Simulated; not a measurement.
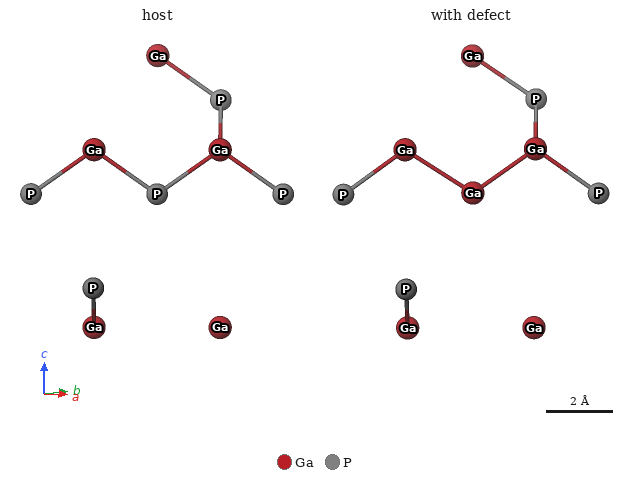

Left: perfect GaP. Right: the same region with one point defect, after relaxing the atoms in a supercell of 128 sites. Style: ball-and-stick. Shown: the atoms within 5.4 Å of one point, in a slice 3.4 Å thick across the line of sight, from a free direction.

Level of theory: DFT, PBEsol, PAW, plane waves. Settings: plane-wave cutoff 420 eV; k-point mesh 1 × 1 × 1; mesh shifted by (0.25, 0.25, 0.25); collinear spin. Fermi-Dirac smearing of 0.01 eV. The axes drawn are those of the host's conventional cell.

### What kind of defect was made?

A phosphorus atom is replaced by gallium.

The charge state of the cell is 0.

### What does the relaxation do around it?

In the host the P atom has 4 Ga at 2.35 Å; the Ga atom ends with 4 Ga at 2.34 to 2.45 Å. Of the host's atoms, a gallium atom moves furthest from its site, by 0.09 Å. The Ga atom itself moves 0.07 Å from where it was put. The cell's net moment is 2.00 μB.

The PBEsol relaxation behind this (128 atoms in its input) took 13 s on one NVIDIA GB200 GPU, with 8 threads of Arm Neoverse V2. The machine was shared, so the time is rough. The program was a development build.
